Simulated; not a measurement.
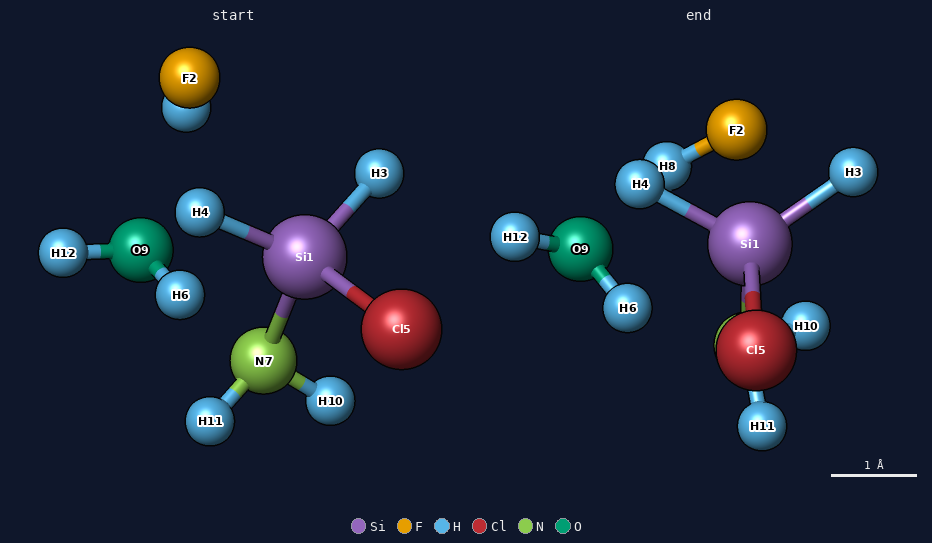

The structure of SiNH7OClF before (left) and after (right) a relaxation, at one scale.

Style: ball-and-stick. Shown from a free direction.

The run was meant to prepare an end point of a later path (reaction) calculation, from a guessed geometry; whether the relaxed structure still is that end point isn't judged here.

The calculation used an electronic-structure code, RKS PBE-D4/def2-SVP.

The input:
```yaml
crystal:
  periodic: [false, false, false]
  atoms:
    - { symbol: Si, position_ang: [-0.094457, 0.53419, -1.51516] }
    - { symbol: F, position_ang: [-0.11972, -2.220443, -0.37599] }
    - { symbol: H, position_ang: [1.120458, -0.293382, -1.750797] }
    - { symbol: H, position_ang: [-1.411562, -0.154522, -1.622632] }
    - { symbol: Cl, position_ang: [-0.080449, 2.045718, -2.976578] }
    - { symbol: H, position_ang: [0.3494, -0.275192, 1.871512] }
    - { symbol: "N", position_ang: [0.02523, 1.217872, 0.139195] }
    - { symbol: H, position_ang: [0.270427, -2.119329, 0.45043] }
    - { symbol: O, position_ang: [0.395307, -1.0698, 2.438797] }
    - { symbol: H, position_ang: [0.875357, 1.772723, 0.298566] }
    - { symbol: H, position_ang: [-0.782041, 1.789591, 0.410729] }
    - { symbol: H, position_ang: [-0.547949, -1.227327, 2.631928] }
basis:
  gaussian: { orbitals: def2-SVP }
hamiltonian:
  xc: pbe
  dispersion: d4
relax:
  f_tol: 0.03
  max_steps: 50
```

Launched with:
```bash
dft run input.yaml --threads 2 --pin off --max-ram 3072MiB --backend cpu --events-out ev --progress --plain --runs-dir out
```

Describe what moved and what it gained.

Cl5 moves most after the best rigid fit: 1.34 Å. Largest moves by element: Cl 1.34 Å, F 1.30 Å, H 1.14 Å, O 0.92 Å, N 0.45 Å, Si 0.37 Å. Near-neighbour distances that change, for instance: H8–O9 2.252 → 1.455 Å, Si1–F2 2.981 → 2.410 Å, F2–H8 0.919 → 1.014 Å, H6–O9 0.977 → 1.020 Å. Among the angles between lasting bonds that change: Cl5–Si1–N7 111.5° → 101.4°, H3–Si1–N7 107.7° → 116.1°, H4–Si1–N7 107.6° → 112.7°. Among other motions, groups turn about Si1–N7 by about 70°. The energy falls by 0.543 eV in 32 accepted moves (36 points after the start). Largest force component: 1.5 eV/Å at the start, 0.027 eV/Å at the end. The line search rejected the trial steps at points 20, 27, 30, 35 of the run, counted from 0. The forces were under the threshold at step 8 (counted from 0), but the run went on from there.

Run time: the PBE-D4/def2-SVP relaxation behind this (12 atoms in its input) needed 70 s (wall time) on 2 threads of Intel Xeon Platinum 8488C (Sapphire Rapids), with a peak memory of 0.2 GiB. The host was shared, and the program was a development build.
